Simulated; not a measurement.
## CH$_{6}$BFGe: one change and its effect

System: CH$_{6}$BFGe, SMILES FB[CH2][GeH3].
Method of run A: RKS PBE0-D4/def2-TZVPP.

The geometry comes from this level: PBE0-D4/def2-TZVP. Text and figures count atoms from 1; the logs count them from 0 in places.

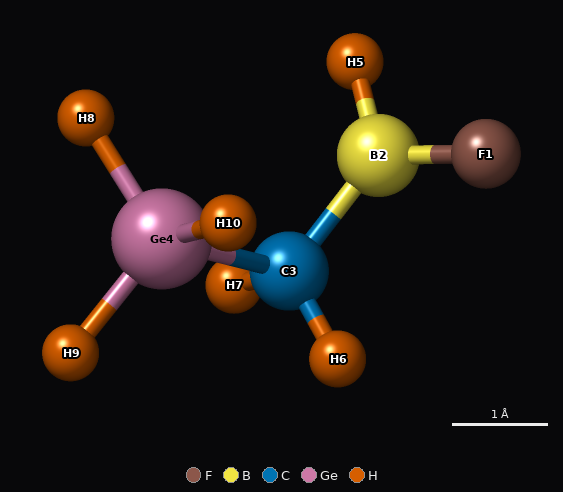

The input geometry (ball-and-stick view, seen at a tilt; atoms are numbered from 1 in the order of the input). Sticks mark near contacts. Bond lengths as drawn: B–C 1.54 Å, B–F 1.33 Å, B–H 1.20 Å, C–Ge 1.98 Å, C–H 1.09 Å and Ge–H 1.54 Å.

The input, run A:
```yaml
crystal:
  periodic: [false, false, false]
  atoms:
    - {symbol: F, position_ang: [-1.317283, 0.118379, 2.065658]}
    - {symbol: B, position_ang: [-1.331887, 0.284242, 0.746160]}
    - {symbol: C, position_ang: [-0.083111, 0.823511, 0.026010]}
    - {symbol: Ge, position_ang: [1.011220, -0.710473, -0.577676]}
    - {symbol: H, position_ang: [-2.335232, -0.053196, 0.178653]}
    - {symbol: H, position_ang: [0.564632, 1.426423, 0.666647]}
    - {symbol: H, position_ang: [-0.328502, 1.372269, -0.885840]}
    - {symbol: H, position_ang: [0.192616, -1.607559, -1.520008]}
    - {symbol: H, position_ang: [2.237151, -0.169832, -1.330399]}
    - {symbol: H, position_ang: [1.473597, -1.534764, 0.633591]}
basis:
  gaussian: {orbitals: def2-TZVPP}
hamiltonian: {xc: pbe0, dispersion: d4}
output: {orbitals: {seedname: orbitals}}
```

Hardware: 4 threads of Oxide Virtual Turin-like, 27 GiB of memory available, shared host.

Output (run A):
```
Functional definition: PBE0
  parameter a = 0.25
  parameter kappa = 0.804
  parameter beta = 0.06672455060314922
  exchange = (1 - a)*pbe_x(kappa = kappa, mu = beta*pi^2/3) + a*exact_x
  correlation = pbe_c(beta = beta)
1260 factors; their error is unknown
mean field evaluation 1: about -61031.2713 eV, gradient 5.5e1 eV
mean field evaluation 2: about -61028.1650 eV, gradient 6.4e1 eV
mean field evaluation 4: about -61037.1252 eV, gradient 2.0e0 eV
mean field evaluation 8: about -61037.1278 eV, gradient 4.6e-2 eV
mean field evaluation 16: about -61037.4041 eV, gradient 2.9e-5 eV
mean field -61037.40411033 eV, -2243.0832284162 hartree, gradient 2.9e-5 eV, S^2 0.000000; 0 other end points of the search recorded, 0 dependent functions left out
reference -61037.40414358 eV, -2243.0832296381 hartree; 29, 29 occupied and 196, 196 virtual orbitals, 1260 factors
Total energy: -61037.54756260 eV, -2243.0885001897 hartree
```

For run B the input was changed thus:
```diff
-  gaussian: {orbitals: def2-TZVPP}
+  gaussian: {orbitals: "def2-QZVPP.json"}
```

What does this change do to the results?

The total energy of run B is 34.0 kcal/mol lower, which measures the change of settings and not a stability. The LUMO goes from −0.69 to −0.76 eV. The basis functions go from 225 to 440. On the same kind of shared host run B took about 2.5 times as long.

Output (run B):
```
Functional definition: PBE0
  parameter a = 0.25
  parameter kappa = 0.804
  parameter beta = 0.06672455060314922
  exchange = (1 - a)*pbe_x(kappa = kappa, mu = beta*pi^2/3) + a*exact_x
  correlation = pbe_c(beta = beta)
1491 factors; their error is unknown
mean field evaluation 1: about -61032.2380 eV, gradient 5.7e1 eV
mean field evaluation 2: about -61028.6981 eV, gradient 6.7e1 eV
mean field evaluation 4: about -61038.7332 eV, gradient 2.2e0 eV
mean field evaluation 8: about -61038.7368 eV, gradient 7.7e-2 eV
mean field evaluation 16: about -61038.8794 eV, gradient 2.5e-5 eV
mean field -61038.87935276 eV, -2243.1374425755 hartree, gradient 2.5e-5 eV, S^2 0.000000; 0 other end points of the search recorded, 0 dependent functions left out
reference -61038.87939312 eV, -2243.1374440588 hartree; 29, 29 occupied and 411, 411 virtual orbitals, 1491 factors
Total energy: -61039.02281214 eV, -2243.1427146104 hartree
```

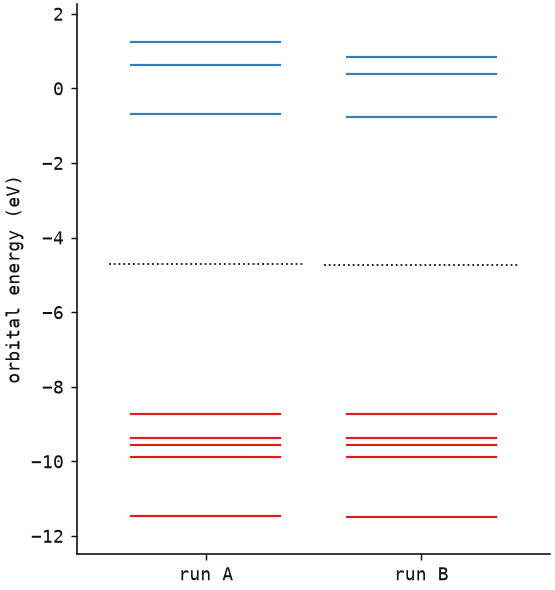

The five highest filled and three lowest empty orbital energies of the two runs; the dotted lines part filled from empty levels. The HOMO–LUMO gap is 8.04 eV in run A and 7.98 eV in run B.

The two runs side by side:

```tsv
quantity	run A	run B
outcome	converged	converged
total energy (hartree)	−2243.088500	−2243.142715
HOMO (eV)	−8.73	−8.74
LUMO (eV)	−0.69	−0.76
basis functions	225	440
wall time (shared host)	3.7 s	9 s
```
